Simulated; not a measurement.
## Phonon calculation, with input and output: CH₆GeO

System: CH₆GeO.
Method: RHF/def2-mTZVP.

It belongs to a series of runs on one base structure; here: vibrations at the highest image of the band. Figures and captions count atoms from 1; the log counts them from 0 in places.

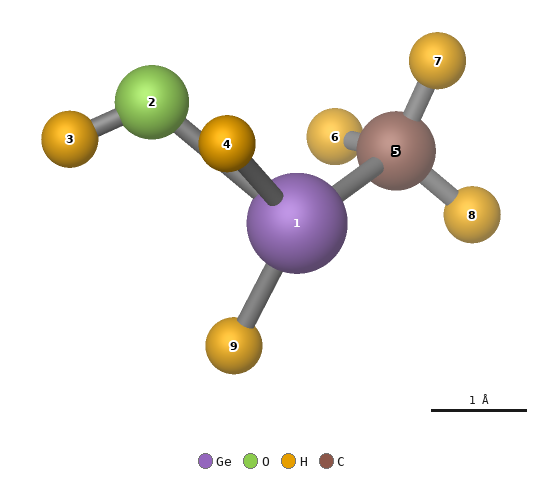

Fig. 1: The structure as given in the input (ball-and-stick view, seen at a tilt; atoms are numbered from 1 in the order of the input). Sticks mark near contacts. Bond lengths as drawn: C–Ge 1.96 Å, C–H 1.08 Å, Ge–H 1.55 to 1.64 Å, Ge–O 2.00 Å and H–O 0.95 Å.

**Input**
```yaml
crystal:
  periodic: [false, false, false]
  atoms:
    - { symbol: Ge, position_ang: [0.337753, 0.12493, -0.348402] }
    - { symbol: O, position_ang: [0.492872, 0.080438, 1.647329] }
    - { symbol: H, position_ang: [0.358358, -0.764893, 2.057396] }
    - { symbol: H, position_ang: [1.520481, 0.059758, 0.792743] }
    - { symbol: C, position_ang: [-0.86223, 1.639062, -0.698758] }
    - { symbol: H, position_ang: [-1.780772, 1.51316, -0.137862] }
    - { symbol: H, position_ang: [-0.403245, 2.573997, -0.409708] }
    - { symbol: H, position_ang: [-1.113455, 1.691464, -1.752084] }
    - { symbol: H, position_ang: [-0.46316, -1.158912, -0.689255] }
basis:
  gaussian: { orbitals: def2-mTZVP }
hamiltonian:
  xc: hf
phonons: {}
```

Hardware: 1 thread of AMD EPYC (Zen 5), 64 GiB of memory available, shared host.

Launch command:
```bash
dft run input.yaml --threads 1 --pin off --max-ram 2048MiB --backend cpu --events-out ev --progress --plain --runs-dir out
```

**Output**
```
Engine: dft, x86_64-unknown-linux-gnu
Functional definition: HF
  exchange = exact_x
  correlation = 0
1000 factors; integrals over basis functions are off by at most 5.3e-4 eV
mean field evaluation 1: about -59630.1236 eV, gradient 4.3e1 eV
mean field evaluation 2: about -59630.2101 eV, gradient 4.3e1 eV
mean field evaluation 4: about -59634.0404 eV, gradient 4.5e0 eV
mean field evaluation 8: about -59634.1115 eV, gradient 3.3e-1 eV
mean field -59634.11281509 eV, -2191.5132245009 hartree, gradient 3.2e-5 eV, S^2 0.000000; 0 other end points of the search recorded, 0 dependent functions left out
the calculation of the forces begins
reference -59634.11281509 eV, -2191.5132245009 hartree; 26, 26 occupied and 71, 71 virtual orbitals, 1000 factors
these checks for a lower state are left out or cut short: stability, starts, cluster_reference, orbital_swaps, neighbouring_geometries, increment
1000 factors; integrals over basis functions are off by at most 5.3e-4 eV
mean field evaluation 16: about -59634.1127 eV, gradient 3.2e-5 eV
mean field -59634.11273789 eV, -2191.5132216640 hartree, gradient 3.1e-6 eV, S^2 0.000000; 0 other end points of the search recorded, 0 dependent functions left out
[... from here on the field's lines of each further geometry are left out, up to the last ...]
the calculation of the forces begins
reference -59634.11280781 eV, -2191.5132242337 hartree; 26, 26 occupied and 71, 71 virtual orbitals, 1000 factors
these checks for a lower state are left out or cut short: stability, starts, cluster_reference, orbital_swaps, neighbouring_geometries, increment
1000 factors; integrals over basis functions are off by at most 5.3e-4 eV
mean field -59634.11280777 eV, -2191.5132242322 hartree, gradient 2.4e-6 eV, S^2 0.000000; 0 other end points of the search recorded, 0 dependent functions left out
the calculation of the forces begins
reference -59634.11280777 eV, -2191.5132242322 hartree; 26, 26 occupied and 71, 71 virtual orbitals, 1000 factors
WARN: phonons: modes at or below zero, which the zero-point energy, F, S and C_V leave out: 1, the lowest at -2069.92 cm⁻¹. A minimum has none, and a first-order saddle one
Total energy: -59634.11281509 eV, -2191.5132245009 hartree
Atom 0 at     0.337753     0.124930    -0.348402 Å, force    -0.000021    -0.000013    -0.000127 eV/Å
Atom 1 at     0.492872     0.080438     1.647329 Å, force     0.000001     0.000061     0.000117 eV/Å
Atom 2 at     0.358358    -0.764893     2.057396 Å, force     0.000017    -0.000021    -0.000040 eV/Å
Atom 3 at     1.520481     0.059758     0.792743 Å, force    -0.000004    -0.000018     0.000033 eV/Å
Atom 4 at    -0.862230     1.639062    -0.698758 Å, force    -0.000022    -0.000071     0.000022 eV/Å
Atom 5 at    -1.780772     1.513160    -0.137862 Å, force     0.000030     0.000017    -0.000014 eV/Å
Atom 6 at    -0.403245     2.573997    -0.409708 Å, force     0.000000     0.000028     0.000009 eV/Å
Atom 7 at    -1.113455     1.691464    -1.752084 Å, force    -0.000001     0.000016    -0.000004 eV/Å
Atom 8 at    -0.463160    -1.158912    -0.689255 Å, force    -0.000000    -0.000000     0.000004 eV/Å
Dipole moment:    -0.116973    -0.160074    -0.123723 e Å
Vibrations: -2069.92 101.81 173.41 377.93 456.63 618.44 636.98 658.89 826.32 848.60 960.92 1090.92 1417.84 1589.49 1598.12 1956.10 2158.51 3174.79 3237.67 3262.65 4105.06 cm⁻¹, zero-point energy 1.813336 eV
```

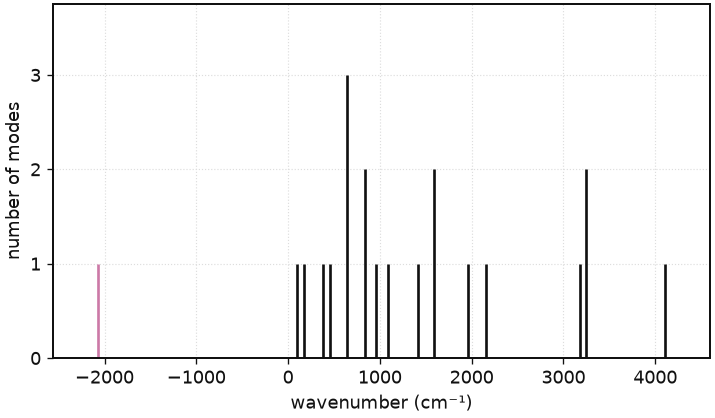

Fig. 2: Harmonic vibrational wavenumbers from the force constants; neighbouring modes closer than 28 cm⁻¹ are counted in one stick, and imaginary ones are drawn at negative wavenumbers. 21 modes from 2070i to 4105 cm⁻¹, 1 imaginary beyond 8i (2070i cm⁻¹): a first-order saddle point, if the geometry is stationary.

**Key numbers**

- outcome: converged
- total energy: −59634.1128 eV
- mean-field energy: −59634.1128 eV
- largest force (length of the vector): under 0.001 eV/Å
- wall time: 49 s
- peak memory: 0.2 GiB
